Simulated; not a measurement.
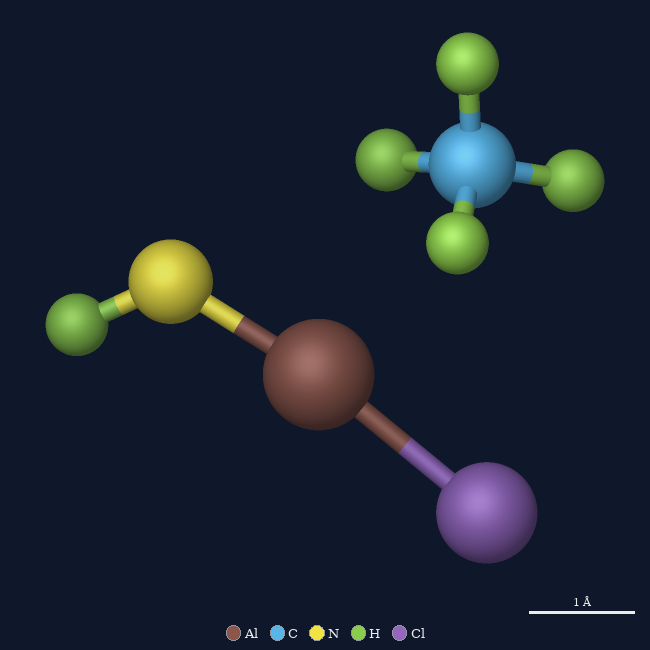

Rendered structure (ball-and-stick style).

The geometry was computed by an optimisation with PBE0-D4/def2-TZVP.

Describe the molecule.

The species is CH₅AlClN. Judged by distances it falls into 2 fragments: AlClHN, CH4. The point group is C1. Coordination, clear cases only: 1 C tetrahedral; 1 N bent.

Timing: the PBE0-D4/def2-TZVP run behind this (9 atoms in its input) took 73 s on 4 threads of Arm Neoverse V2. The host was shared with other jobs. The program was a development build.
